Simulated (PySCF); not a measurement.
# VH2SClO2 (SMILES [OH][V]([OH])(=[S])[Cl]) at 6 levels

We compute a comparison of 6 runs (HF/STO-3G, HF/3-21G, HF/def2-SVP, B3LYP/6-31G*, B3LYP/def2-TZVP, CCSD(T)/cc-pVDZ) of VH2SClO2. Input form: a Python script.

Program for the calculation: PySCF 2.14.0.

1 further run of the same task is left out (set aside as unsound or not needed).

## Step 1: Starting point

VH2SClO2 has 7 atoms, charge 0, and is taken as a singlet. SMILES: `[OH][V]([OH])(=[S])[Cl]`. Geometry: relaxed at PBE0-D4/def2-TZVP. This is one conformer, not always the lowest.

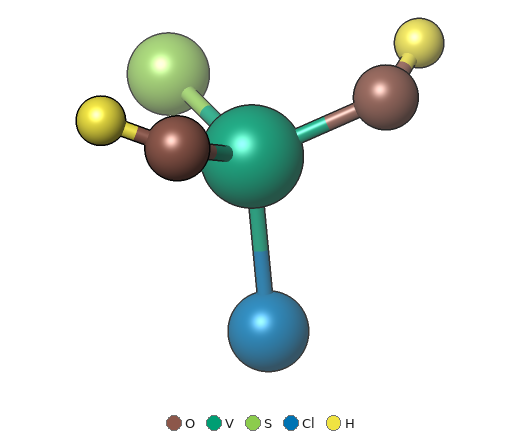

The structure, seen from a chosen angle (oxygen brown, vanadium teal, sulfur green, chlorine blue, hydrogen yellow).

## Step 2: Energy and gradient at HF/STO-3G (run 1)

The input, input.py:

```python
# [OH][V]([OH])(=[S])[Cl]
import pyscf.grad
from pyscf import gto

mol = gto.M(
    atom='''
O   -1.183700   0.544400   0.978100
V    0.053000   0.153600  -0.183600
O    1.426600  -0.522600   0.645600
S   -0.649900  -1.150700  -1.515900
Cl   0.649300   1.938700  -1.230200
H   -2.108400   0.298400   0.883600
H    1.874400  -1.329800   0.376700
''',
    basis='sto-3g',
    verbose=4,
    spin=0,
    max_memory=1860,
)

mf = mol.RHF()
mf.conv_tol = 1e-10
mf.kernel()
if not mf.converged:
    mf = mf.newton().run(mf.mo_coeff, mf.mo_occ)

e_final = mf.e_tot
print('E = %.10f Eh' % e_final)
grad = mf.Gradients().kernel()
dip = mf.dip_moment()
pop, q = mf.mulliken_pop()
```

Command:

```
$ OMP_NUM_THREADS=1 python input.py
```

The program printed:

```text
PySCF version 2.14.0

[... 73 lines left out ...]
converged SCF energy = -1929.95826209504
[... 14 lines left out ...]
Dipole moment(X, Y, Z, Debye): -0.85372, -2.61619,  1.69043
[... 56 lines left out ...]
charge of    6H =      0.23062
```

It took 2.8 s on 1 thread of Intel Xeon 6975P-C (Granite Rapids), shared host; peak memory 0.12 GiB.

## Step 3: Energy and gradient at HF/3-21G (run 2)

The input, run.py:

```python
# [OH][V]([OH])(=[S])[Cl]
import pyscf.grad
from pyscf import gto, scf

molecule = gto.Mole()
molecule.atom = [
    ('O', (-1.183700, 0.544400, 0.978100)),
    ('V', (0.053000, 0.153600, -0.183600)),
    ('O', (1.426600, -0.522600, 0.645600)),
    ('S', (-0.649900, -1.150700, -1.515900)),
    ('Cl', (0.649300, 1.938700, -1.230200)),
    ('H', (-2.108400, 0.298400, 0.883600)),
    ('H', (1.874400, -1.329800, 0.376700)),
]
molecule.charge = 0
molecule.basis = '3-21g'
molecule.max_memory = 1860
molecule.verbose = 4
molecule.build()

mf = scf.RHF(molecule)
mf.conv_tol = 1e-10
mf.kernel()
if not mf.converged:
    mf = mf.newton().run(mf.mo_coeff, mf.mo_occ)

e_tot = mf.e_tot
print('E(%s) = %.9f' % ('HF', e_tot))
grad = mf.Gradients().kernel()
dip = mf.dip_moment()
pop, q = mf.mulliken_pop()
```

Command:

```
$ OMP_NUM_THREADS=1 python run.py
```

The program printed:

```text
PySCF version 2.14.0

[... 93 lines left out ...]
converged SCF energy = -1941.22877668066
[... 14 lines left out ...]
Dipole moment(X, Y, Z, Debye): -0.98658, -2.83174,  1.34029
[... 83 lines left out ...]
charge of    6H =      0.45501
```

Wall time 3.3 s (1 thread of Intel Xeon 6975P-C (Granite Rapids), shared host); peak memory 0.15 GiB.

## Step 4: Energy and gradient at HF/def2-SVP (run 3)

The input, job.py:

```python
import pyscf.grad
from pyscf import gto, scf

molecule = gto.M(
    atom='''
O       -1.183700       0.544400       0.978100
V        0.053000       0.153600      -0.183600
O        1.426600      -0.522600       0.645600
S       -0.649900      -1.150700      -1.515900
Cl       0.649300       1.938700      -1.230200
H       -2.108400       0.298400       0.883600
H        1.874400      -1.329800       0.376700
''',
    verbose=3,
    charge=0,
    max_memory=1860,
    basis='def2-svp',
)

mf = scf.RHF(molecule)
mf.conv_tol = 1e-10
mf.kernel()
if not mf.converged:
    mf = mf.newton().run(mf.mo_coeff, mf.mo_occ)

e_final = mf.e_tot
print('E(%s) = %.9f' % ('HF', e_final))
grad = mf.Gradients().kernel()
dip = mf.dip_moment()
pop, q = mf.mulliken_pop()
```

Command:

```
$ OMP_NUM_THREADS=1 python job.py
```

The program printed:

```text
converged SCF energy = -1950.28416552434
[... 11 lines left out ...]
Dipole moment(X, Y, Z, Debye): -0.97758, -2.42361,  0.10171
[... 113 lines left out ...]
charge of    6H =      0.25016
```

It took 11 s on 1 thread of Intel Xeon 6975P-C (Granite Rapids), shared host; peak memory 0.24 GiB.

Runs 4 to 5 aren't shown in full; the table further down has their settings and results.

## Step 5: A single-point energy at CCSD(T)/cc-pVDZ (run 6)

The input, job.py:

```python
from pyscf import gto, scf, cc

mol = gto.Mole()
mol.atom = [
    ('O', (-1.183700, 0.544400, 0.978100)),
    ('V', (0.053000, 0.153600, -0.183600)),
    ('O', (1.426600, -0.522600, 0.645600)),
    ('S', (-0.649900, -1.150700, -1.515900)),
    ('Cl', (0.649300, 1.938700, -1.230200)),
    ('H', (-2.108400, 0.298400, 0.883600)),
    ('H', (1.874400, -1.329800, 0.376700)),
]
mol.max_memory = 1860
mol.basis = 'cc-pvdz'
mol.verbose = 4
mol.build()

mf = scf.RHF(mol)
mf.conv_tol = 1e-10
mf.kernel()
if not mf.converged:
    mf = mf.newton().run(mf.mo_coeff, mf.mo_occ)

mycc = cc.CCSD(mf, frozen=17)
mycc.kernel()
e_t = mycc.ccsd_t()
energy = mycc.e_tot + e_t
print('E = %.10f Eh' % energy)
dip = mf.dip_moment()
pop, q = mf.mulliken_pop()
```

Command:

```
$ OMP_NUM_THREADS=1 python job.py
```

The program printed:

```text
PySCF version 2.14.0

[... 91 lines left out ...]
converged SCF energy = -1950.84988134797
[... 12 lines left out ...]
Init t2, MP2 energy = -1952.06790168975  E_corr(MP2) -1.21802034178054
[... 24 lines left out ...]
CCSD converged
[... 3 lines left out ...]
Dipole moment(X, Y, Z, Debye): -0.93788, -2.36649,  0.23010
[... 125 lines left out ...]
charge of    6H =      0.23827
```

Wall time 1.9 min (1 thread of Intel Xeon 6975P-C (Granite Rapids), shared host); peak memory 1 GiB.

## Step 6: All runs side by side

| run | level | integration grid | task | energy (Eh) | dipole moment (D) of the reference | HOMO energy (eV) | LUMO energy (eV) | wall time |
| --- | --- | --- | --- | --- | --- | --- | --- | --- |
| 1 | HF/STO-3G | – | gradient | -1929.958262 | 3.23 | -7.44 | 5.21 | 2.8 s |
| 2 | HF/3-21G | – | gradient | -1941.228777 | 3.28 | -11.36 | -0.58 | 3.3 s |
| 3 | HF/def2-SVP | – | gradient | -1950.284166 | 2.62 | -10.96 | 0.05 | 11 s |
| 4 | B3LYP/6-31G* (spherical functions) | 5 | gradient | -1954.130241 | 2.52 | -7.92 | -3.47 | 45 s |
| 5 | B3LYP/def2-TZVP | 5 | gradient | -1954.367578 | 2.22 | -7.92 | -3.49 | 2.2 min |
| 6 | CCSD(T)/cc-pVDZ | – | energy | -1952.065089 | 2.56 | -11.01 | 0.03 | 1.9 min |

## Step 7: Results

| quantity | value |
| --- | --- |
| run 6: total energy | -1952.06509 Eh |
| run 6: dipole moment (Hartree–Fock density) | 2.56 D |
| run 6: HOMO energy (Hartree–Fock orbitals) | -11.01 eV |
| run 6: LUMO energy (Hartree–Fock orbitals) | 0.03 eV |
| run 6: HOMO–LUMO gap (Hartree–Fock orbitals) | 11.04 eV |
| run 6: correlation energy (17 core orbitals frozen) | -1215.2 mEh |
| run 6: (T) correction | -84.21 mEh |
| run 6: T1 diagnostic | 0.039 |

**Reading.** Over runs 1, 2, 3, 4, 5 the dipole moment (its size) runs from 2.22 D (B3LYP/def2-TZVP) to 3.28 D (HF/3-21G). The two ends differ in method and basis. Over runs 1, 2, 3, 4, 5 the HOMO–LUMO gap runs from 4.43 eV (B3LYP/def2-TZVP) to 12.64 eV (HF/STO-3G). In run 6 the T1 diagnostic is large, so a single reference may not serve. In run 1 the basis is minimal, so the values are rough. All runs together took 5.1 min, the longest 2.2 min.
